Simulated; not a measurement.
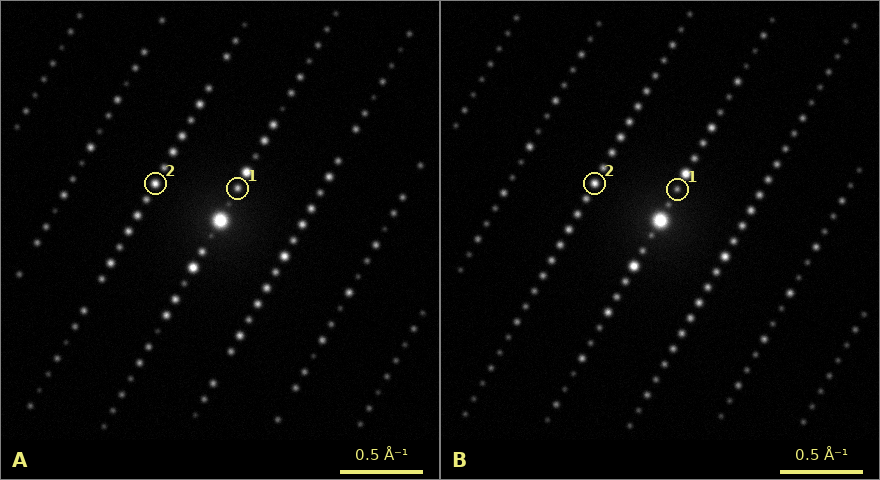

Kinematic electron diffraction patterns (120 kV, B = 0.5 Å², same scale) along [110] of the run's own cell, for the start and the end of one relaxation of B2Pb with DFT PBE, scalar-relativistic, plane waves, PAW. k mesh 12×12×4. The start is a generated model structure, and the relaxation ends in the nearest stationary point of its symmetry, not necessarily the ground state. Spot 1 is 0 0 -2 and spot 2 is -1 1 0 in both.

Start structure:

```
CELL_PARAMETERS angstrom
3.10959 0.00000 0.00000
0.00000 3.10959 0.00000
0.00000 0.00000 8.94708
ATOMIC_POSITIONS crystal
B 0.00000 0.00000 0.00000
B 0.50000 0.50000 0.00000
B 0.00000 0.50000 0.10474
B 0.50000 0.00000 0.89526
Pb 0.00000 0.50000 0.67903
Pb 0.50000 0.00000 0.32097
```

> Which pattern belongs to the start structure, and which to the relaxed one?

A is the start: its cell gives d(1) = 4.474 Å, d(2) = 2.199 Å and an angle of 90.0°. B is the relaxed structure, with d(1) = 4.618 Å (+3.2 %), d(2) = 2.182 Å (-0.8 %) and 90.0°.

> Name reflections whose intensity changes strongly on relaxation.

1 -1 -7 comes into sight; 0 0 4 goes from 2 to 11 % of the strongest spot; 0 0 2 goes from 17 to 5.6 % of the strongest spot; 0 0 5 goes from 23 to 9.1 % of the strongest spot.

> What did the relaxation do to the structure and the energy?

The volume changed by +1.7 % to 14.66 Å³ an atom; with the mean shift removed, the atoms moved by up to 0.11 Å relative to the cell; the space group stayed P4/nmm (No. 129); the free energy fell by 12 meV an atom. Relaxed cell: a = 3.086 Å, b = 3.086 Å, c = 9.237 Å, α = 90.00°, β = 90.00°, γ = 90.00°.

Run time: the PBE cell relaxation behind this (6 atoms in its input) took 55 s on one thread of Intel Xeon 6975P-C (Granite Rapids), with a peak memory of 0.5 GiB. Launch command: `dft run input.yaml --threads 1 --pin off --max-ram 2560MiB --backend cpu --events-out ev --progress --plain --runs-dir out`. The host was shared, and the program was a development build.
